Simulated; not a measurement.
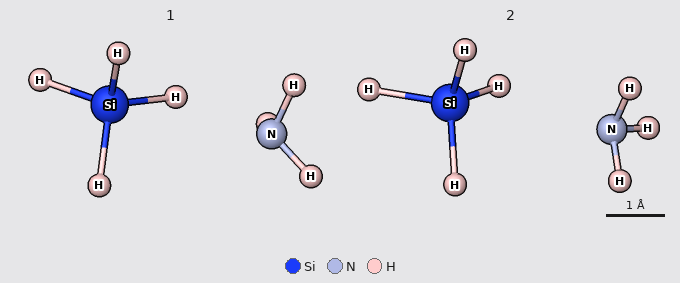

Two geometries of SiNH7, drawn at one scale. One is the start of a relaxation, the other its converged end. Style: ball-and-stick. Shown at a tilt.

The calculation used an electronic-structure code, RKS CAM-B3LYP/6-31G*. Settings: no spin polarisation; force threshold 0.03 eV/Å; at most 50 steps.

### Which geometry has the lower energy?

Structure 2 is the relaxed one. The run was meant to prepare an end point of a later path (reaction) calculation, from a guessed geometry; whether the relaxed structure still is that end point isn't judged here. An H atom moves most after the best rigid fit: 0.71 Å. By element the largest moves are H 0.71 Å, N 0.17 Å, Si 0.05 Å. Near-neighbour distances that change, for instance: H–N 1.036 → 1.017 Å, H–Si 1.470 → 1.481 Å, H–Si 1.489 → 1.494 Å. Over 7 accepted moves (8 points after the start) the energy falls by 3.22 kcal/mol. Largest force component: 0.72 eV/Å at the start, 0.0092 eV/Å at the end. The line search rejected the trial step at point 5 of the run, counted from 0.

Time and hardware: the CAM-B3LYP/6-31G* relaxation behind this (9 atoms in its input) took 16 s on one thread of Arm Neoverse V1, with a peak memory of 0.11 GiB. The host was shared, so the time is rough. The program was a development build.
